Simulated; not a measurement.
# 6-layer 1T-MgBr2 (AA) in a perpendicular field, part 2 of 3

Wanted: the out-of-plane response of the 6-layer 1T-MgBr2 (AA). A positive field points along +c.

Plane-wave DFT, PBE-D3(BJ), built-in PAW.

So far. Step 2 (Relaxation): The lattice constant a goes from 3.880 to 3.821 Å.

## Step 3: Atoms held, field 0, start network

A sawtooth potential applies the field, turning back in the middle of the vacuum. With the dipole correction the typed value is the field outside the slab. The induced dipole is small, so the SCF threshold is tight.

The cell differs from the one that the last finished run ended in (c 92.757 → 52.451 Å).

Contents of input.yaml:

```yaml
crystal:
  lattice:
    - [3.8205276167, 0.0, 0.0]
    - [-1.9102638084, 3.308673972, 0.0]
    - [0.0, 0.0, 52.4508036284]
  atoms:
    - { symbol: Br, position: [0.6666666667, 0.3333333333, 0.1715893633] }
    - { symbol: Mg, position: [0.0, 0.0, 0.2005107269] }
    - { symbol: Br, position: [0.3333333333, 0.6666666667, 0.2293478731] }
    - { symbol: Br, position: [0.6666666667, 0.3333333333, 0.2915651261] }
    - { symbol: Mg, position: [0.0, 0.0, 0.3203786975] }
    - { symbol: Br, position: [0.3333333333, 0.6666666667, 0.3491937178] }
    - { symbol: Br, position: [0.6666666667, 0.3333333333, 0.411308217] }
    - { symbol: Mg, position: [0.0, 0.0, 0.4401195455] }
    - { symbol: Br, position: [0.3333333333, 0.6666666667, 0.4689280301] }
    - { symbol: Br, position: [0.6666666667, 0.3333333333, 0.5310719699] }
    - { symbol: Mg, position: [0.0, 0.0, 0.5598804545] }
    - { symbol: Br, position: [0.3333333333, 0.6666666667, 0.588691783] }
    - { symbol: Br, position: [0.6666666667, 0.3333333333, 0.6508062822] }
    - { symbol: Mg, position: [0.0, 0.0, 0.6796213025] }
    - { symbol: Br, position: [0.3333333333, 0.6666666667, 0.7084348739] }
    - { symbol: Br, position: [0.6666666667, 0.3333333333, 0.7706521269] }
    - { symbol: Mg, position: [0.0, 0.0, 0.7994892731] }
    - { symbol: Br, position: [0.3333333333, 0.6666666667, 0.8284106367] }
kpoints:
  mp_grid: { grid: [12, 12, 1] }
  band_path:
    path: [[0, 0, 0], [0.5, 0, 0], [0.33333333, 0.33333333, 0], [0, 0, 0]]
    npoints: 16
hamiltonian:
  xc: pbe
  dispersion: d3bj
scf:
  occupations: { method: fermi_dirac, width: 0.02585 }
  convergence: { dr2_threshold: 1.0e-10 }
efield:
  axis: 3
  dipole_correction: true
  ramp_position: 0.97
  ramp_width: 0.06
  amplitude: 0
output:
  dos: { projected: true, e_range: [-6, 5] }
  write_potential: true
  write_density: true
  volumetric_format: npy
  elf: true
```

The run is started by

```console
> dft run input.yaml --threads 4 --pin off --max-ram 16384MiB --backend cpu --events-out ev --progress --plain --runs-dir out
```

Numbers of over 12 decimals in the logs are rounded to 6 here.

What it wrote:

```text
[...]
Crystal: 18 atoms, lattice volume = 663.024 Å³
Basis set: ecut = 420 eV, 12943 PW (Γ)
Bands: 90, of which v1, the nominal top of the filled ones, is band 72 counted from 1 (71 counted from 0)
Symmetry: 6 space group operations
k-points: 19 of 144 (time reversal used)
[...]
SCF iter   1: F=—  HF=-44972.395191 eV  |F-HF|=—  |Δ(HF+E_count)|=         —  Δρ=4.76e-4  dr2=2.50e-3  ethr=1.77e-3  p=-0.000 e·Å  D=-6.04e-14 V/Å  ΔV_dip=0.00 eV  dr2_dipole=8.32e-8  V_vac-E_F(+/−)=4.99/4.99 eV  ⟨swp⟩=11.6  Hψ=9505  notcnv=0  defer=43
efield: sawtooth ramp at fractional position 0.9700 (set: `efield.ramp_position`, or a place that a band, a saddle search or an elastic batch's reference lends), width 0.0600; the density the first Hamiltonian is built on has a dipole p = -0.000 e·Å; the dipole correction subtracts the counter field D = -6.04e-14 V/Å, which shifts the + side's vacuum level by +0.00 eV against the − side's; the planar-averaged density in the ramp window peaks in size at 2.8e-6 e/Å³
[...]
SCF iter   2: F=—  HF=-44972.399554 eV  |F-HF|=—  |Δ(HF+E_count)|=   4.36e-3  Δρ=3.29e-4  dr2=9.57e-4  ethr=1.74e-6  p=0.000 e·Å  D=4.47e-5 V/Å  ΔV_dip=-0.00 eV  dr2_dipole=5.15e-8  V_vac-E_F(+/−)=5.00/5.00 eV  ⟨swp⟩=3.6  Hψ=4450  notcnv=0  defer=214
[...]
SCF iter   9: F=-44972.399796 eV  HF=-44972.399796 eV  |F-HF|=7.28e-12  |Δ(HF+E_count)|=  1.46e-10  Δρ=3.97e-8  dr2=1.24e-11  ethr=1.00e-12  p=-0.000 e·Å  D=-5.74e-8 V/Å  ΔV_dip=0.00 eV  dr2_dipole=7.85e-14  V_vac-E_F(+/−)=4.98/4.98 eV  ⟨swp⟩=19.1  Hψ=7895  notcnv=0
SCF 1 converged in 9 iterations: F = -44972.399796 eV  dr2 = 1.24e-11
[...]
NSCF: frozen V_eff on 49 k-points
efield: sawtooth ramp at fractional position 0.9700 (kept from the solve that this one continues, or follows in the run), width 0.0600; the density the first Hamiltonian is built on has a dipole p = -0.000 e·Å; the dipole correction subtracts the counter field D = -5.74e-8 V/Å, which shifts the + side's vacuum level by +0.00 eV against the − side's; the planar-averaged density in the ramp window peaks in size at 1.5e-6 e/Å³
[...]
SCF converged after 9 iterations
Free energy (F): -44972.399796 eV
[...]
Internal energy: -44972.399796 eV  (E = F + TS)
E sigma→0 (E₀):  -44972.399796 eV
Fermi energy:    2.172439 eV
Dipole field:    D = 0.000000 V/Å  (p = 0.000001 e·Å, saw-weighted, corrected)
Work function:   Φ+ = 4.9779 eV   Φ− = 4.9780 eV
Levels:          The Fermi level and band energies are counted from a zero that moves with the ramp; work functions are not
[...]
--- Band table (eV; the first three rows and the last of 19) ---
  k-point 0: bands = [... 68 lower, -0.1760, -0.1707, -0.1707, -0.0996, 4.3809, 4.5117, 4.7207, 4.9779, ... 14 higher]
  k-point 1: bands = [... 68 lower, -0.1953, -0.1932, -0.1859, -0.0957, 4.7006, 4.8127, 4.9961, 5.2272, ... 14 higher]
  k-point 2: bands = [... 68 lower, -0.2555, -0.2439, -0.2390, -0.1570, 5.3915, 5.4573, 5.5701, 5.7176, ... 14 higher]
  k-point 18: bands = [... 68 lower, -0.6812, -0.6812, -0.6074, -0.6074, 5.8179, 5.9220, 6.0784, 6.2604, ... 14 higher]
```

Wall time 1.8 min (4 threads of Arm Neoverse V1, shared host); peak memory 2.8 GiB; 7 min of CPU time.

The column dr2 measures how far the density is from self-consistency, as an energy; F and HF (Harris–Foulkes) agree once it is small.

This step gave:

| Item | Value |
| --- | --- |
| dipole along the normal | 5.48e-7 e·Å |
| gap along the path | 4.472 eV |
| smallest direct gap along the path | 4.481 eV |
| ionisation energy, upper face | 7.242 eV |
| electron affinity, upper face | 2.769 eV |
| gap, the smaller of path and mesh | 4.472 eV |

The electron's electrostatic potential energy less the Fermi level oscillates, so the rows of the table below give means over windows of 6.26 Å about each position, cut where the curve ends. Its maxima inside the range that stand out by 2 % of the span (Å: eV): 10.5: -5.87, 13.7: 0.831, 16.8: -5.91, 20.0: 0.809, 23.0: -5.91, 26.2: 0.816, 29.4: -5.91, 32.5: 0.809, 35.7: -5.91, 38.8: 0.831, 42.0: -5.87. Its minima: 9.9: -6.13, 11.2: -6.17, 16.2: -6.17, 17.5: -6.18, 22.4: -6.18, 23.7: -6.18, 28.7: -6.18, 30.0: -6.18, 35.0: -6.18, 36.3: -6.17, 41.2: -6.17, 42.5: -6.13.

Running mean over a fixed 2.8 Å (it still follows the layers) of the planar mean; the ramp of the sawtooth is left out. The electron's electrostatic potential energy less the Fermi level by z; means over each step:

```
z (Å)  electron's electrostatic potential energy less the Fermi level (eV)
 6.92                                                                 1.64
13.18                                                                -3.31
19.44                                                                -3.33
25.70                                                                -3.33
31.96                                                                -3.33
38.22                                                                -3.32
44.48                                                               -0.207
```

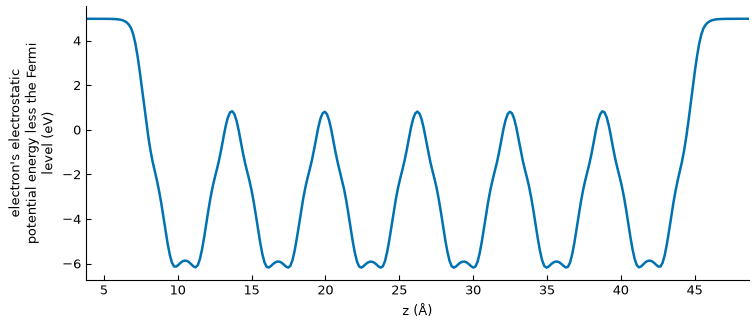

Electron's electrostatic potential energy less the Fermi level, plotted against z.

The density of states has structure finer than the step of the table below, so its rows give means over 0.5 eV, whole bins alone (the curve runs from -6 to 4.2 eV). Peaks (eV: height): -5.37: 31.2, -5.04: 28.5, -3.13: 30.5, -2.97: 58.0, -2.77: 69.1, 3.90: 21.3.

Density of states against energy, zero at the Fermi level of the run, which the smearing sets inside the gap; means over each step:

```
energy (eV)  density of states (states/eV a cell)
       -5.5                                  18.1
       -5.0                                  18.5
       -4.5                                  9.09
       -4.0                                  17.1
       -3.5                                  24.1
       -3.0                                  37.3
       -2.5                                  20.7
       -2.0                                     0
       -1.5                                     0
       -1.0                                     0
       -0.5                                     0
        0.0                                     0
        0.5                                     0
        1.0                                     0
        1.5                                     0
        2.0                               0.00174
        2.5                                 0.333
        3.0                                  2.11
        3.5                                  10.7
```

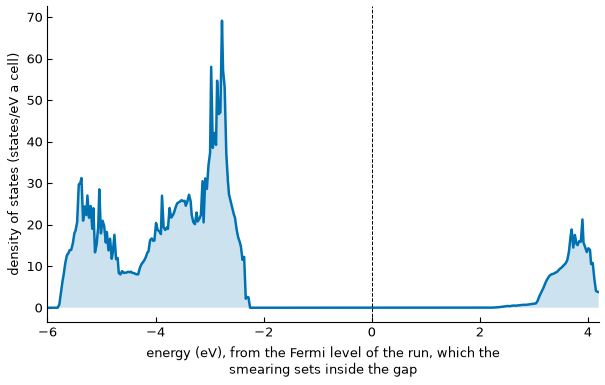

Density of states, plotted against energy.

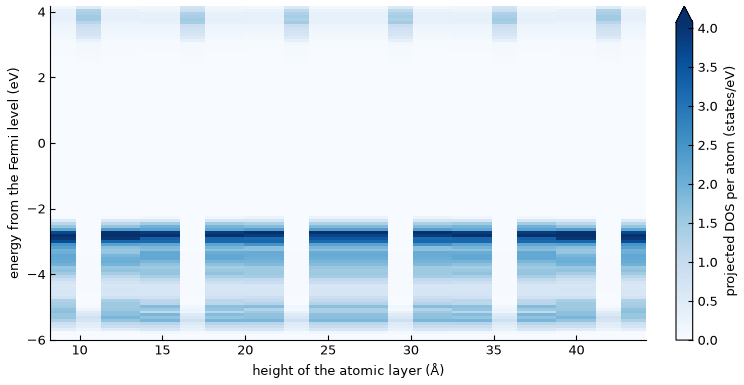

Projected DOS per atom over height of the atomic layer and energy from the Fermi level. Layers: Br Mg Br Br Mg Br Br Mg Br Br Mg Br Br Mg Br Br Mg Br from below.

Electronic bands along the path, in eV, zero at the Fermi level of the run, which the smearing sets inside the gap:

```
point  band 69  band 70  band 71  band 72  band 73  band 74  band 75  band 76
    Γ    -2.35    -2.34    -2.34    -2.27     2.21     2.34     2.55     2.81
    M    -2.82    -2.78    -2.74    -2.72     3.05     3.05     3.07     3.10
    K    -2.85    -2.85    -2.78    -2.78     3.65     3.75     3.91     4.09
    Γ    -2.35    -2.34    -2.34    -2.27     2.21     2.34     2.55     2.81
```

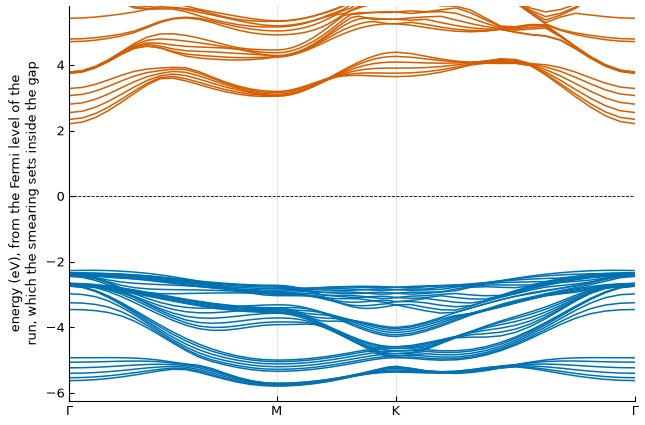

Electronic bands along the path; lines of filled and empty bands in two colours.

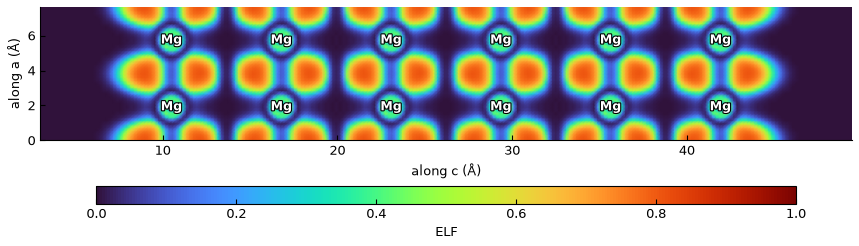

ELF in the ca plane at fractional y = 0.000, with atoms of Mg within 0.2 Å of it. It is the smooth field of the valence electrons, not physical close to the nuclei. The map starts off the cell's origin, so that atoms lie inside it. The far vacuum is left out of the map.

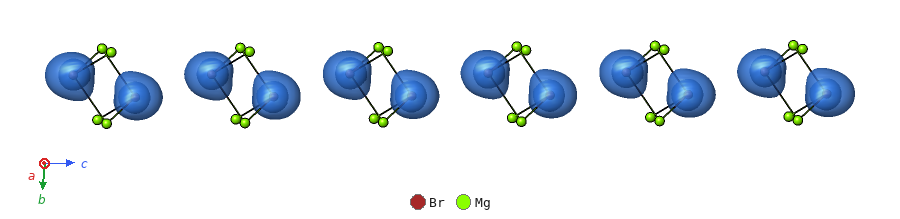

Surface of ELF = 0.83.

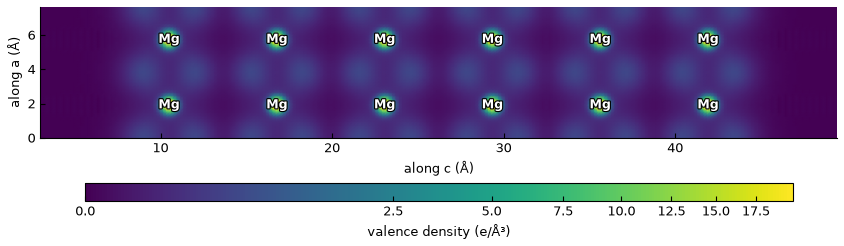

Valence density in the ca plane at fractional y = 0.000, with atoms of Mg within 0.2 Å of it. It is the smooth field of the valence electrons, not physical close to the nuclei. The map starts off the cell's origin, so that atoms lie inside it. The colour scale is stretched toward low values. The far vacuum is left out of the map.

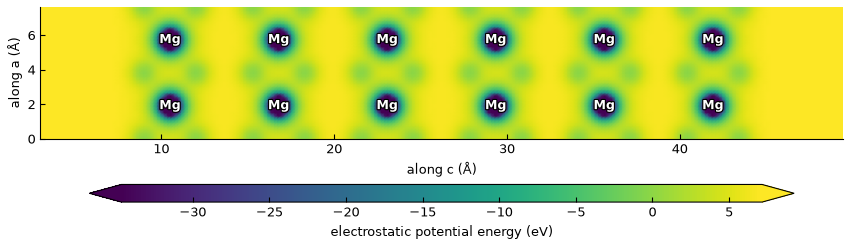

Electrostatic potential energy in the ca plane at fractional y = 0.000, with atoms of Mg within 0.2 Å of it. With pseudopotentials it is smooth inside the atoms' cores, unlike the true potential. The map starts off the cell's origin, so that atoms lie inside it. The far vacuum is left out of the map.

The gap is 4.47 eV, with the valence edge 7.24 eV and the conduction edge 2.77 eV under the upper vacuum level.

## Step 4: Atoms held, field 0.1 V/Å

Edit input.yaml of step 3 so:

```diff
@@ -40,5 +40,4 @@
   ramp_width: 0.06
-  amplitude: 0
+  amplitude: 0.1
 output:
-  dos: { projected: true, e_range: [-6, 5] }
   write_potential: true
@@ -46,2 +45 @@
   volumetric_format: npy
-  elf: true
```

What it wrote:

```text
[...]
Crystal: 18 atoms, lattice volume = 663.024 Å³
Basis set: ecut = 420 eV, 12943 PW (Γ)
Bands: 90, of which v1, the nominal top of the filled ones, is band 72 counted from 1 (71 counted from 0)
Symmetry: 6 space group operations
k-points: 19 of 144 (time reversal used)
[...]
k-point 0: bands = [... 68 lower, 0.0899, 0.1195, 0.3072, 0.3072, 4.0886, 4.4709, 4.7595, 5.0151, ... 14 higher]
  k-point 1: bands = [... 68 lower, 0.0400, 0.0674, 0.1850, 0.2853, 4.3891, 4.7584, 5.0355, 5.2750, ... 14 higher]
  k-point 2: bands = [... 68 lower, -0.1272, -0.0050, 0.1264, 0.2139, 5.0250, 5.3462, 5.5843, 5.7908, ... 14 higher]
  k-point 18: bands = [... 68 lower, -0.5704, -0.5322, -0.3023, -0.2607, 5.5376, 5.8346, 6.0668, 6.2798, ... 14 higher]
[key lines of the parts left out:]
SCF converged after 11 iterations
Free energy (F): -44972.408878 eV
Fermi energy:    2.218421 eV
Dipole field:    D = 0.049570 V/Å  (p = 0.181630 e·Å, saw-weighted, corrected)
```

It took 1.8 min on 4 threads; peak memory 2.4 GiB; 7.3 min of CPU time.

The dipole is 0.182 e·Å, and the gap 3.781 eV.

## Step 5: Atoms held, field -0.1 V/Å

Edit input.yaml of step 4 so:

```diff
@@ -40,3 +40,3 @@
   ramp_width: 0.06
-  amplitude: 0.1
+  amplitude: -0.1
 output:
```

What it wrote:

```text
[...]
Crystal: 18 atoms, lattice volume = 663.024 Å³
Basis set: ecut = 420 eV, 12943 PW (Γ)
Bands: 90, of which v1, the nominal top of the filled ones, is band 72 counted from 1 (71 counted from 0)
Symmetry: 6 space group operations
k-points: 19 of 144 (time reversal used)
[...]
k-point 0: bands = [... 68 lower, 0.0899, 0.1195, 0.3072, 0.3072, 4.0886, 4.4709, 4.7595, 5.0151, ... 14 higher]
  k-point 1: bands = [... 68 lower, 0.0400, 0.0674, 0.1850, 0.2853, 4.3891, 4.7584, 5.0355, 5.2750, ... 14 higher]
  k-point 2: bands = [... 68 lower, -0.1272, -0.0050, 0.1264, 0.2139, 5.0250, 5.3462, 5.5843, 5.7908, ... 14 higher]
  k-point 18: bands = [... 68 lower, -0.5704, -0.5322, -0.3023, -0.2607, 5.5376, 5.8346, 6.0668, 6.2798, ... 14 higher]
[key lines of the parts left out:]
SCF converged after 11 iterations
Free energy (F): -44972.408878 eV
Fermi energy:    2.218421 eV
Dipole field:    D = -0.049570 V/Å  (p = -0.181630 e·Å, saw-weighted, corrected)
```

The job ended after 1.8 min (4 threads; peak memory 2.4 GiB; 7.2 min of CPU time).

The dipole is -0.182 e·Å, and the gap 3.781 eV.

## Step 6: Atoms held, field 0.2 V/Å

Edit input.yaml of step 5 so:

```diff
@@ -40,3 +40,3 @@
   ramp_width: 0.06
-  amplitude: -0.1
+  amplitude: 0.2
 output:
```

What it wrote:

```text
[...]
Crystal: 18 atoms, lattice volume = 663.024 Å³
Basis set: ecut = 420 eV, 12943 PW (Γ)
Bands: 90, of which v1, the nominal top of the filled ones, is band 72 counted from 1 (71 counted from 0)
Symmetry: 6 space group operations
k-points: 19 of 144 (time reversal used)
[...]
k-point 0: bands = [... 68 lower, 0.4641, 0.5025, 0.8082, 0.8082, 3.6454, 4.2457, 4.6907, 4.9616, ... 14 higher]
  k-point 1: bands = [... 68 lower, 0.4097, 0.4976, 0.6342, 0.7845, 3.9329, 4.5191, 4.9582, 5.2336, ... 14 higher]
  k-point 2: bands = [... 68 lower, 0.2039, 0.3074, 0.5495, 0.7100, 4.5384, 5.0679, 5.4748, 5.5840, ... 14 higher]
  k-point 18: bands = [... 68 lower, -0.3097, -0.2351, 0.1342, 0.2126, 5.1080, 5.5736, 5.9757, 6.3689, ... 14 higher]
[key lines of the parts left out:]
SCF converged after 11 iterations
Free energy (F): -44972.436124 eV
Fermi energy:    2.246560 eV
Dipole field:    D = 0.099152 V/Å  (p = 0.363304 e·Å, saw-weighted, corrected)
```

Elapsed: 1.9 min, on 4 threads; peak memory 2.4 GiB; 7.5 min of CPU time.

The dipole is 0.363 e·Å, and the gap 2.837 eV.

[end of part 2 of 3]

[Logs are printed without paths, hosts, clocks, repeated set-up lines and the standing remarks that a program may print on its own settings, such as how far it seeks lower states.]

[Hosts, paths, dates, database ids (printed as entryN), source tags and the programs' standing remarks are cut or masked in the printed files.]

[Maps of the electrostatic potential energy from the program leave out the sawtooth potential of an applied field or a dipole correction, so their vacuum need not be flat; planar profiles and work functions include it.]
